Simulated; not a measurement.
## Run report: CF₃, single-point calculation

CF₃, multiplicity 2, computed with BLYP/def2-SVP, UKS.

The geometry was optimised with wB97X-V/def2-SVP.

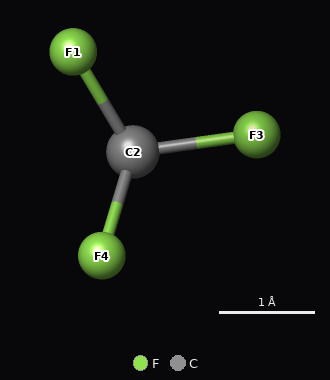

*The input geometry (ball-and-stick view, seen at a tilt; atoms are numbered from 1 in the order of the input).*

Bond lengths as drawn: C–F 1.32 Å.

### The input
```yaml
crystal:
  periodic: [false, false, false]
  atoms:
    - {symbol: F, position_ang: [2.086830, -0.374899, -0.986359]}
    - {symbol: C, position_ang: [0.781913, -0.446404, -0.831006]}
    - {symbol: F, position_ang: [0.153683, 0.319344, -1.697658]}
    - {symbol: F, position_ang: [0.359274, -1.691071, -0.897117]}
basis:
  gaussian:
    orbitals: def2-SVP
magnetization:
  spin_polarized: true
  initial_magnetization: 1
hamiltonian:
  xc: {name: BLYP}
```

Machine: 8 threads of Arm Neoverse V2, 24 GiB of memory available, shared host.

Run as:
```bash
dft run run.yaml --threads 8 --pin off --max-ram 17400MiB --events-out events.jsonl --progress --plain --runs-dir runs
```

### What the program printed
```
Functional definition: BLYP
  name "BLYP"
  parameter beta = 0.0042
  parameter a = 0.04918
  parameter b = 0.132
  parameter c = 0.2533
  parameter d = 0.349
  exchange = b88_x(beta = beta)
  correlation = lyp_c(a = a, b = b, c = c, d = d)
602 factors; their error is unknown
mean field evaluation 1: about -9176.1312 eV, gradient 2.4e1 eV
mean field evaluation 2: about -9173.2957 eV, gradient 3.9e1 eV
mean field evaluation 4: about -9177.6604 eV, gradient 5.4e-1 eV
mean field evaluation 8: about -9177.6181 eV, gradient 7.2e-2 eV
mean field -9177.61813279 eV, -337.2712455669 hartree, gradient 5.0e-5 eV, S^2 0.751053; 0 other end points of the search recorded, 0 dependent functions left out
reference -9177.61827854 eV, -337.2712509232 hartree; 17, 16 occupied and 39, 40 virtual orbitals, 602 factors
Total energy: -9177.61827854 eV, -337.2712509232 hartree
```

### Results in brief

- outcome: converged
- total energy: −337.271251 hartree
- basis functions: 56
- ⟨S²⟩: 0.751
- SCF solution under orbital rotations: stable
- peak memory: 0.099 GiB

Timing: the run behind this (4 atoms in its input) took 0.26 s of wall time on 8 threads of Arm Neoverse V2. The machine was shared with other jobs. The program was a development build.
